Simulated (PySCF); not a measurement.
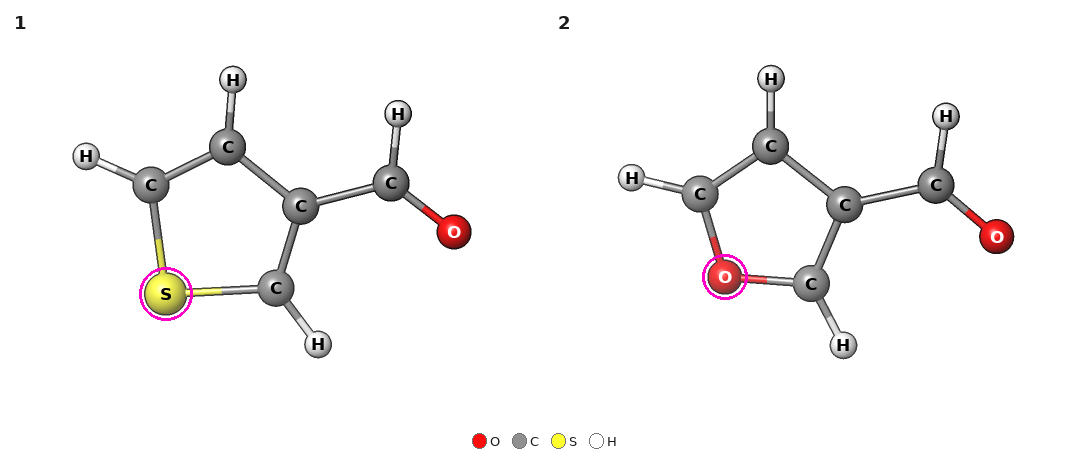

2 molecules with one skeleton, seen from the same side and at one scale; the atom that differs is circled. Each species is neutral and a spin singlet. Computed geometries: GFN2-xTB optimisations, one conformation each. Properties computed with PySCF 2.14.0.

One atom differs, called X below: S in panel 1, O in panel 2. Their formulas are C5H4OS (`O=Cc1ccsc1`), C5H4O2 (`O=Cc1ccoc1`).

Question: In which is the angle C–X–C larger (GFN2-xTB)?

Answer: In panel 2 (X = O).

Question: In which is the mean GIAO shielding of the 2 C atoms bonded to X larger (PBE0/pcSseg-1)?

Answer: In panel 1 (X = S).

Give the values. With GFN2-xTB: mean length of X–C (Å), angle C–X–C (°). With PBE0/pcSseg-1: dipole moment (D), HOMO energy (Kohn–Sham orbital) (eV), HOMO–LUMO gap (eV), Hirshfeld charge of X (e), mean GIAO shielding of the 2 C atoms bonded to X (ppm).

```tsv
quantity	1 (S)	2 (O)	2 − 1
mean length of X–C (Å)	1.715	1.338	−0.377
angle C–X–C (°)	91.2	107.5	+16.3
dipole moment (D)	3.25	3.17	−0.08
HOMO energy (Kohn–Sham orbital) (eV)	−7.46	−7.28	+0.18
HOMO–LUMO gap (eV)	5.64	5.72	+0.08
Hirshfeld charge of X (e)	0.14	−0.04	−0.18
mean GIAO shielding of the 2 C atoms bonded to X (ppm)	48.4	36.9	−11.5
```

Timing: of two timed runs behind this (PBE0/pcSseg-1 NMR shielding; inputs of 11 atoms), the shorter needed 10 s of wall time and the longer 12 s, on one thread (processor not recorded).
